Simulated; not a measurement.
# LaN (model cell, started as CsCl type): a soft mode frozen in, part 2 of 3

Wanted: the energy along a soft mode of LaN (model cell, started as CsCl type) and the structure at the end.

DFT PBEsol, scalar-relativistic, plane waves, PAW.

So far, highest frequency on the path or at a solved wavevector (cm⁻¹): step 2 (the dispersion) 495. Also lowest frequency on the path (cm⁻¹): step 2 -287.

The structure was built from a prototype and need not be the compound's stable phase.

## (6) Relaxing from the distorted cell

Starting from the lowest point found, all atoms and the cell are let go, so that strain and other modes of the same symmetry can join in.

Input file input.yaml:

```yaml
crystal:
  lattice:
    - [3.1239275038, 0.0, 0.0]
    - [0.0, 3.1239275038, 0.0]
    - [0.0, 0.0, 3.1239275038]
  atoms:
    - { symbol: La, position: [0.0, 0.007303984, 0.007303984] }
    - { symbol: "N", position: [0.5, 0.4275674068, 0.4275674068] }
kpoints:
  mp_grid: { grid: [12, 12, 12] }
hamiltonian:
  xc: pbesol
scf:
  occupations: { method: methfessel_paxton, width: 0.15 }
output:
  forces: true
  stress: true
  eigenvalues: true
relax:
  adjacent_minimum: "off"
  f_tol: 0.002
  max_steps: 120
  cell: { stress_tol: 0.03 }
```

Command:

```bash
$ dft run input.yaml --threads 4 --pin off --max-ram 7168MiB --backend cpu --events-out ev --progress --plain --runs-dir out
```

Numbers of over 12 decimals in the logs are rounded to 6 here.

Log:

```text
[...]
Crystal: 2 atoms, lattice volume = 30.486 Å³
Basis set: ecut = 420 eV, 619 PW (Γ), exchange–correlation on 48×48×48 points (8 copies of the dense FFT grid, shifted against one another)
Bands: 12, of which v1, the nominal top of the filled ones, is band 8 counted from 1 (7 counted from 0)
Symmetry: 4 space group operations
[...]
k-points: 301 of 1728 (time reversal used)
[...]
SCF iter   1: F=—  HF=-6541.549848 eV  |F-HF|=—  |Δ(HF+E_count)|=         —  Δρ=1.33e-2  dr2=4.82e-2  ethr=1.77e-3  ⟨swp⟩=3.7  Hψ=15958  notcnv=0
[...]
SCF iter   6: F=-6541.540718 eV  HF=-6541.540718 eV  |F-HF|=1.32e-9  |Δ(HF+E_count)|=   1.19e-7  S|Δr|=    0.00e0  Δρ=1.02e-5  dr2=1.53e-8  ethr=6.25e-10  ⟨swp⟩=6.2  Hψ=17593  notcnv=0
SCF 1 converged in 6 iterations: F = -6541.540718 eV  dr2 = 1.53e-8
[...]
relax step   1: F+E_penalty+E_count = -6541.54071758 eV  Δ(F+E_penalty+E_count) = +0.000e0 eV  max|allowed force component| = 8.234e-4 eV/Å  Δτ_max = 0.0000 Å  P = +4.357 GPa  Ω = 30.486 Å³  (6 SCF iters, dr2 threshold 1.00e-7 eV, accepted)
Crystal: 2 atoms, lattice volume = 33.428 Å³
Basis set: ecut = 420 eV, 659 PW (Γ), exchange–correlation on 48×48×48 points (8 copies of the dense FFT grid, shifted against one another)
[...]
SCF iter   6: F=-6541.520735 eV  HF=-6541.520735 eV  |F-HF|=4.93e-8  |Δ(HF+E_count)|=   6.10e-7  S|Δr|=    0.00e0  Δρ=1.91e-5  dr2=9.56e-8  ethr=1.25e-9  ⟨swp⟩=7.1  Hψ=22501  notcnv=0
SCF 2 converged in 6 iterations: F = -6541.520735 eV  dr2 = 9.56e-8
[...]
relax step   2: F+E_penalty+E_count = -6541.52073502 eV  Δ(F+E_penalty+E_count) = +1.998e-2 eV  max|allowed force component| = 2.160e-1 eV/Å  Δτ_max = 0.0427 Å  P = -5.826 GPa  Ω = 33.428 Å³  energy of the carried Pulay correction = -5.582e-3 eV  (6 SCF iters, dr2 threshold 2.00e-7 eV, rejected (line search))
Crystal: 2 atoms, lattice volume = 31.948 Å³
[...]
SCF iter   9: F=-6541.558803 eV  HF=-6541.558803 eV  |F-HF|=3.64e-12  |Δ(HF+E_count)|=  9.09e-13  S|Δr|=    0.00e0  Δρ=5.82e-8  dr2=5.10e-13  ethr=1.00e-12  ⟨swp⟩=5.8  Hψ=15946  notcnv=0
SCF 3 converged in 9 iterations: F = -6541.558803 eV  dr2 = 5.10e-13
relax step   3: F+E_penalty+E_count = -6541.55880348 eV  Δ(F+E_penalty+E_count) = -1.809e-2 eV  max|allowed force component| = 9.231e-2 eV/Å  Δτ_max = 0.0268 Å  P = -0.899 GPa  Ω = 31.948 Å³  energy of the carried Pulay correction = -2.824e-3 eV  (9 SCF iters, accepted)
[... from here on, the SCF cycles and remarks between the steps are left out ...]
relax step   4: F+E_penalty+E_count = -6541.57020219 eV  Δ(F+E_penalty+E_count) = -1.140e-2 eV  max|allowed force component| = 6.518e-2 eV/Å  Δτ_max = 0.0249 Å  P = -0.805 GPa  Ω = 32.216 Å³  energy of the carried Pulay correction = -3.328e-3 eV  (6 SCF iters, dr2 threshold 2.00e-7 eV, accepted)
relax step   5: F+E_penalty+E_count = -6541.60221865 eV  Δ(F+E_penalty+E_count) = -3.202e-2 eV  max|allowed force component| = 8.736e-3 eV/Å  Δτ_max = 0.0360 Å  P = +0.137 GPa  Ω = 32.552 Å³  energy of the carried Pulay correction = -3.925e-3 eV  (6 SCF iters, dr2 threshold 2.00e-7 eV, accepted)
relax step   6: F+E_penalty+E_count = -6541.65702132 eV  Δ(F+E_penalty+E_count) = -5.480e-2 eV  max|allowed force component| = 6.627e-2 eV/Å  Δτ_max = 0.0475 Å  P = +1.389 GPa  Ω = 32.993 Å³  energy of the carried Pulay correction = -4.701e-3 eV  (6 SCF iters, dr2 threshold 2.00e-7 eV, accepted)
relax step   7: F+E_penalty+E_count = -6541.71387750 eV  Δ(F+E_penalty+E_count) = -5.686e-2 eV  max|allowed force component| = 1.285e-1 eV/Å  Δτ_max = 0.0433 Å  P = +2.035 GPa  Ω = 33.412 Å³  energy of the carried Pulay correction = -5.422e-3 eV  (6 SCF iters, dr2 threshold 2.00e-7 eV, accepted)
relax step   8: F+E_penalty+E_count = -6541.76231593 eV  Δ(F+E_penalty+E_count) = -4.844e-2 eV  max|allowed force component| = 1.893e-1 eV/Å  Δτ_max = 0.0363 Å  P = +1.883 GPa  Ω = 33.719 Å³  energy of the carried Pulay correction = -5.937e-3 eV  (6 SCF iters, dr2 threshold 2.00e-7 eV, accepted)
relax step   9: F+E_penalty+E_count = -6541.80940780 eV  Δ(F+E_penalty+E_count) = -4.709e-2 eV  max|allowed force component| = 8.233e-2 eV/Å  Δτ_max = 0.0139 Å  P = +0.645 GPa  Ω = 33.370 Å³  energy of the carried Pulay correction = -5.265e-3 eV  (6 SCF iters, dr2 threshold 2.00e-7 eV, accepted)
relax step  10: F+E_penalty+E_count = -6541.70867046 eV  Δ(F+E_penalty+E_count) = +1.007e-1 eV  max|allowed force component| = 1.081e-1 eV/Å  Δτ_max = 0.0506 Å  P = +0.447 GPa  Ω = 33.172 Å³  energy of the carried Pulay correction = -4.825e-3 eV  (6 SCF iters, dr2 threshold 2.00e-7 eV, rejected (line search))
relax step  11: F+E_penalty+E_count = -6541.81415701 eV  Δ(F+E_penalty+E_count) = -4.749e-3 eV  max|allowed force component| = 1.700e-2 eV/Å  Δτ_max = 0.0211 Å  P = -0.025 GPa  Ω = 33.320 Å³  energy of the carried Pulay correction = -5.168e-3 eV  (10 SCF iters, accepted)
relax step  12: F+E_penalty+E_count = -6541.81455438 eV  Δ(F+E_penalty+E_count) = -3.974e-4 eV  max|allowed force component| = 2.518e-3 eV/Å  Δτ_max = 0.0084 Å  P = +0.235 GPa  Ω = 33.209 Å³  energy of the carried Pulay correction = -4.965e-3 eV  (6 SCF iters, dr2 threshold 5.61e-8 eV, accepted)
relax step  13: F+E_penalty+E_count = -6541.81450037 eV  Δ(F+E_penalty+E_count) = +5.401e-5 eV  max|allowed force component| = 7.137e-5 eV/Å  Δτ_max = 0.0018 Å  P = +0.005 GPa  Ω = 33.269 Å³  energy of the carried Pulay correction = -5.073e-3 eV  (5 SCF iters, dr2 threshold 1.71e-7 eV, accepted)
relax step  14: F+E_penalty+E_count = -6541.95219624 eV  Δ(F+E_penalty+E_count) = -1.377e-1 eV  max|allowed force component| = 1.720e-2 eV/Å  Δτ_max = 0.0000 Å  P = +3.449 GPa  Ω = 33.269 Å³  stress off target by 8.75e0 GPa  SCF on the basis re-selected at this cell (its energy is not comparable with the rows above)  (8 SCF iters)
relax step  15: F+E_penalty+E_count = -6542.00633404 eV  Δ(F+E_penalty+E_count) = -5.414e-2 eV  max|allowed force component| = 1.401e-3 eV/Å  Δτ_max = 0.0181 Å  P = +1.872 GPa  Ω = 33.790 Å³  energy of the carried Pulay correction = -9.221e-4 eV  (7 SCF iters, dr2 threshold 2.00e-7 eV, accepted)
relax step  16: F+E_penalty+E_count = -6542.01983570 eV  Δ(F+E_penalty+E_count) = -1.350e-2 eV  max|allowed force component| = 3.101e-2 eV/Å  Δτ_max = 0.0098 Å  P = +0.044 GPa  Ω = 34.292 Å³  energy of the carried Pulay correction = -1.916e-3 eV  (6 SCF iters, dr2 threshold 2.00e-7 eV, accepted)
relax step  17: F+E_penalty+E_count = -6542.02095605 eV  Δ(F+E_penalty+E_count) = -1.120e-3 eV  max|allowed force component| = 4.521e-3 eV/Å  Δτ_max = 0.0098 Å  P = +0.010 GPa  Ω = 34.312 Å³  energy of the carried Pulay correction = -1.961e-3 eV  (6 SCF iters, dr2 threshold 2.00e-7 eV, accepted)
relax step  18: F+E_penalty+E_count = -6542.02097522 eV  Δ(F+E_penalty+E_count) = -1.916e-5 eV  max|allowed force component| = 1.672e-4 eV/Å  Δτ_max = 0.0013 Å  P = -0.005 GPa  Ω = 34.314 Å³  energy of the carried Pulay correction = -1.965e-3 eV  (5 SCF iters, dr2 threshold 2.31e-8 eV, accepted)
relax step  19: F+E_penalty+E_count = -6542.02610771 eV  Δ(F+E_penalty+E_count) = -5.132e-3 eV  max|allowed force component| = 4.993e-4 eV/Å  Δτ_max = 0.0000 Å  P = +0.113 GPa  Ω = 34.314 Å³  stress off target by 4.48e-1 GPa  SCF on the basis re-selected at this cell (its energy is not comparable with the rows above)  (7 SCF iters)
relax step  20: F+E_penalty+E_count = -6542.02624349 eV  Δ(F+E_penalty+E_count) = -1.358e-4 eV  max|allowed force component| = 2.648e-5 eV/Å  Δτ_max = 0.0003 Å  P = +0.011 GPa  Ω = 34.346 Å³  energy of the carried Pulay correction = -5.122e-5 eV  (5 SCF iters, dr2 threshold 2.00e-7 eV, accepted)
relax step  21: F+E_penalty+E_count = -6542.02630203 eV  Δ(F+E_penalty+E_count) = -5.854e-5 eV  max|allowed force component| = 5.382e-5 eV/Å  Δτ_max = 0.0000 Å  P = +0.011 GPa  Ω = 34.346 Å³  stress off target by 3.58e-2 GPa  SCF on the basis re-selected at this cell (its energy is not comparable with the rows above)  (5 SCF iters)
relax step  22: F+E_penalty+E_count = -6542.02629803 eV  Δ(F+E_penalty+E_count) = +3.998e-6 eV  max|allowed force component| = 6.832e-6 eV/Å  Δτ_max = 0.0001 Å  P = +0.001 GPa  Ω = 34.349 Å³  energy of the carried Pulay correction = -5.129e-6 eV  (4 SCF iters, dr2 threshold 3.21e-9 eV, accepted)
[...]
SCF iter   5: F=-6542.026303 eV  HF=-6542.026303 eV  |F-HF|=4.55e-12  |Δ(HF+E_count)|=  8.19e-12  S|Δr|=    0.00e0  Δρ=6.77e-8  dr2=7.22e-13  ethr=1.00e-12  ⟨swp⟩=5.0  Hψ=14500  notcnv=0
SCF 23 converged in 5 iterations: F = -6542.026303 eV  dr2 = 7.22e-13
relax step  23: F+E_penalty+E_count = -6542.02630326 eV  Δ(F+E_penalty+E_count) = -5.232e-6 eV  max|allowed force component| = 1.182e-6 eV/Å  Δτ_max = 0.0000 Å  P = +0.001 GPa  Ω = 34.349 Å³  stress off target by 2.77e-3 GPa  SCF on the basis re-selected at this cell (its energy is not comparable with the rows above)  (5 SCF iters)
[...]
SCF converged after 5 iterations
[...]
Free energy (F): -6542.026303 eV
[...]
Internal energy: -6542.026206 eV  (E = F + TS)
E sigma→0 (E₀):  -6542.026279 eV
Entropy (-TS):   -0.000097 eV (-0.049 meV/atom)
Fermi energy:    13.202379 eV
[...]
--- Stress (GPa, compression-positive) ---
        0.000435      -0.000000       0.000000
       -0.000000       0.000997       0.001768
        0.000000       0.001768       0.000997
  P = ⅓ Tr σ = 0.0008 GPa (0.008 kbar)
--- Band table (eV; the first three rows and the last of 301) ---
  k-point 0: bands = [... 4 lower, 0.7894, 11.4180, 11.4183, 12.7334, 13.1968, 14.9327, 16.3635, 16.3636]
  k-point 1: bands = [... 4 lower, 1.0226, 11.2270, 11.5173, 12.8775, 13.0844, 15.1587, 16.3312, 16.3434]
  k-point 2: bands = [... 4 lower, 1.4696, 10.8541, 11.7799, 12.7892, 13.2576, 15.4569, 16.2945, 16.3302]
  k-point 300: bands = [... 4 lower, 1.0123, 10.5011, 10.6844, 11.1771, 16.2385, 16.3961, 16.4449, 16.5913]
--- Relaxed structure (19 steps of the walk, 17 accepted, 4 SCFs on fresh bases) ---
  F+E_penalty+E_count = -6542.02630326 eV   max|allowed force component| = 1.182e-6 eV/Å   (the final SCF, on the basis selected at the relaxed cell)
  cell:  # Å, volume = 34.3487 Å³
    - [3.204033, 0, 0]
    - [0, 3.398468, 0.910560]
    - [0, 0.910560, 3.398468]
  atoms:
    - { symbol: La, position: [0, 0.050770, 0.050770] }
    - { symbol: N, position: [0.5, 0.384102, 0.384102] }
```

It took 2.8 min on 4 threads of Arm Neoverse N1, shared host; peak memory 0.5 GiB; 11 min of CPU time.

Step by step (22 of 23):

```tsv
step	energy less that of the first step (eV)	largest force component (eV/Å)	pressure (GPa)	volume (Å³)
1	0.0000	0.0008	4.36	30.49
2	0.0200	0.2160	-5.83	33.43
3	-0.0181	0.0923	-0.90	31.95
4	-0.0295	0.0652	-0.80	32.22
5	-0.0615	0.0087	0.14	32.55
6	-0.1163	0.0663	1.39	32.99
7	-0.1732	0.1285	2.03	33.41
8	-0.2216	0.1893	1.88	33.72
9	-0.2687	0.0823	0.65	33.37
10	-0.1680	0.1081	0.45	33.17
11	-0.2734	0.0170	-0.02	33.32
13	-0.2738	0.0001	0.00	33.27
14*	-0.4115	0.0172	3.45	33.27
15	-0.4656	0.0014	1.87	33.79
16	-0.4791	0.0310	0.04	34.29
17	-0.4802	0.0045	0.01	34.31
18	-0.4803	0.0002	0.00	34.31
19*	-0.4854	0.0005	0.11	34.31
20	-0.4855	0.0000	0.01	34.35
21*	-0.4856	0.0001	0.01	34.35
22	-0.4856	0.0000	0.00	34.35
23*	-0.4856	0.0000	0.00	34.35
```

Relaxation steps marked * repeat the geometry before them on a plane-wave basis chosen anew for their cell, so energy and pressure can jump there. Other such steps can lie between the rows shown. Relaxation steps 2, 10 were tried and not accepted.

Forces are held to the 4 operations that the run works with; a distortion that breaks them can't arise in this run.

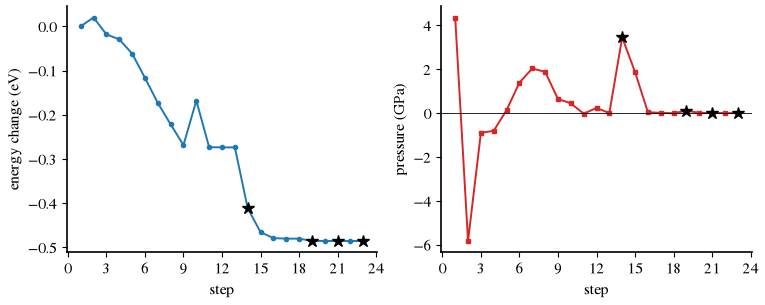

Energy and pressure along the relaxation. Stars mark steps on a basis chosen anew.

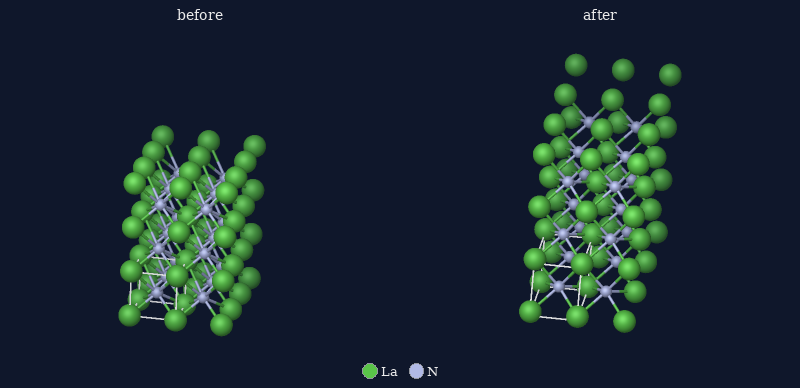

Before and after, at one scale. Bonds to atoms that aren't drawn are left out.

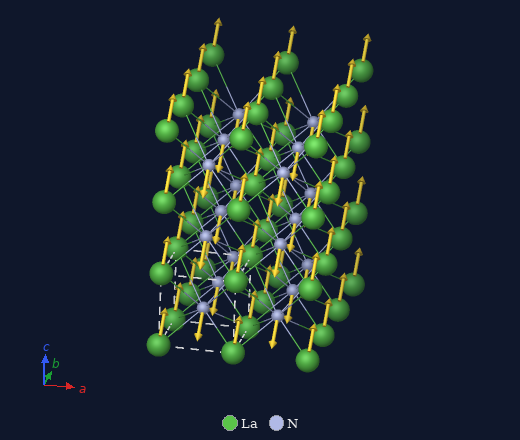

Displacements in the relaxation, exaggerated, measured against the changing cell; the longest in the cell stands for 0.26 Å. 2×3×3 cells are drawn. Some periodic images of atoms are drawn too.

```tsv
cell as run	before	after	change
a (Å)	3.124	3.204	+2.6 %
b (Å)	3.124	3.518	+12.6 %
c (Å)	3.124	3.518	+12.6 %
α (°)	90.00	60.00	-33.3 %
volume (Å³/atom)	15.24	17.17	+12.7 %
```

The atoms that moved most (Å, as changes of fractional coordinates times the final cell):

```tsv
atom	dx	dy	dz	length
La1	0.000	0.187	0.187	0.265
N2	0.000	-0.187	-0.187	0.265
```

The relaxed structure:

```xyz
2
Lattice="3.2040 0.0000 0.0000 0.0000 3.3985 0.9106 0.0000 0.9106 3.3985" Properties=species:S:1:pos:R:3 pbc="T T T"
La    0.0000    0.2188    0.2188
N     1.6020    1.6551    1.6551
```

Numbers from this step:

| Property | Result |
| --- | --- |
| pressure | 8.10e-4 GPa |
| volume per atom | 17.17 Å³ |
| gap on the k-mesh | 0 eV |

The distorted start has space group Amm2; the relaxation ends in P-6m2.

## (7) The new phase in its own primitive cell

The relaxed structure is symmetrised, reduced to its primitive cell and relaxed tightly, as its phonons need.

input.yaml, the sections that differ from step 6:

```yaml
crystal:
  lattice:
    - [3.5183387472, 0.0, 0.0]
    - [-1.7591693736, 3.0469707342, 0.0]
    - [0.0, 0.0, 3.204033036]
  atoms:
    - { symbol: La, position: [0.0, 0.0, 0.0] }
    - { symbol: "N", position: [0.3333333333, 0.6666666667, 0.5] }
relax:
  adjacent_minimum: "off"
  f_tol: 0.001
  max_steps: 60
  cell: { stress_tol: 0.01 }
# kpoints, hamiltonian, scf, output: as in step 6
```

Log:

```text
[...]
Crystal: 2 atoms, lattice volume = 34.348 Å³
Basis set: ecut = 420 eV, 665 PW (Γ), exchange–correlation on 48×48×48 points (8 copies of the dense FFT grid, shifted against one another)
Bands: 12, of which v1, the nominal top of the filled ones, is band 8 counted from 1 (7 counted from 0)
Symmetry: 12 space group operations
[...]
k-points: 133 of 1728 (time reversal used)
[...]
k-point 132: bands = [... 4 lower, 0.8020, 9.0048, 11.5060, 13.4149, 16.0942, 16.1677, 16.2874, 16.4772]
--- Relaxed structure (1 steps of the walk, 1 accepted, 1 SCFs on fresh bases) ---
[...]
cell:  # Å, volume = 34.3481 Å³
    - [3.518339, 0.0, 0.0]
    - [-1.759169, 3.046971, 0.0]
    - [0.0, 0.0, 3.204033036]
  atoms:
    - { symbol: La, position: [0, -3.700743415524894e-17, 0.0] }
    - { symbol: N, position: [0.333333, 0.666667, 0.5] }
[key lines of the parts left out:]
SCF converged after 6 iterations
Free energy (F): -6542.026305 eV
Fermi energy:    13.202676 eV
P = ⅓ Tr σ = 0.0028 GPa (0.028 kbar)
```

Wall time 6.3 s (4 threads); peak memory 0.4 GiB.

Little changed from the start: no atom moved by 0.005 Å and no cell edge by 0.1 %.

This step gave:

* pressure: 0.002838 GPa

The forces vanish by symmetry and the pressure is 0.003 GPa, within the tolerances set. The cell now holds 17.17 Å³/atom.

(Continued in part 3 of 3.)

[Logs are printed without paths, hosts, clocks, repeated set-up lines and the standing remarks that a program may print on its own settings, such as how far it seeks lower states.]

[Hosts, paths, dates, database ids (printed as entryN), source tags and the programs' standing remarks are cut or masked in the printed files.]
